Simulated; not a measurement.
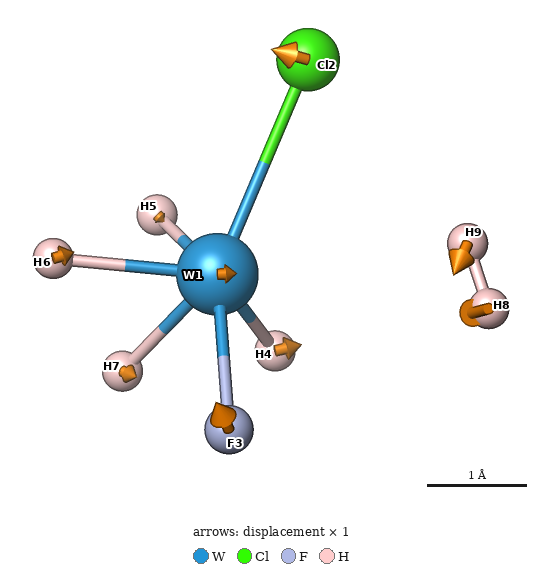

A relaxation of WH6ClF. The starting structure is drawn; orange arrows show the displacements, at their true length. The two geometries are superimposed by the best rigid fit.

The picture is a ball-and-stick view, seen at a tilt.

The run was meant to prepare an end point of a later path (reaction) calculation, from a guessed geometry; whether the relaxed structure still is that end point isn't judged here.

Level of theory: RKS r2SCAN-D4/def2-SVP. Set-up: no spin polarisation; force threshold 0.03 eV/Å; at most 50 steps.

**Which element moves most?**

Hydrogen: up to 0.69 Å, against 0.43 Å for fluorine.

**What did the optimiser do to the structure, and how much energy did it gain?**

The atom that moves furthest after the best rigid fit is H8 (0.69 Å). By element the largest moves are H 0.69 Å, F 0.43 Å, Cl 0.42 Å, W 0.21 Å. Some distances before and after: W1–H8 2.919 → 2.348 Å, W1–H9 2.653 → 2.386 Å, W1–Cl2 2.362 → 2.302 Å, H8–H9 0.721 → 0.770 Å. Bond angles that change, for instance: F3–W1–H4 91.7° → 109.5°, Cl2–W1–H6 107.4° → 90.7°, F3–W1–H6 96.6° → 87.4°. The energy falls by 19.9 kJ/mol in 20 accepted moves (24 points after the start). The largest force component goes from 1.2 to 0.02 eV/Å. The line search rejected the trial steps at points 11, 15, 17, 21 of the run, counted from 0. The forces were under the threshold at step 9 (counted from 0), but the run went on from there.

Limits of the set-up: the start holds two separate molecules, 2.6 Å apart at their closest, whose relative position is a soft coordinate.

The r2SCAN-D4/def2-SVP relaxation behind this (9 atoms in its input) took 1.7 min of wall time on 2 threads of Arm Neoverse V1, with a peak memory of 0.16 GiB. The command was `dft run input.yaml --threads 2 --pin off --max-ram 3072MiB --backend cpu --events-out ev --progress --plain --runs-dir out`. The host was shared, and the program was a development build.
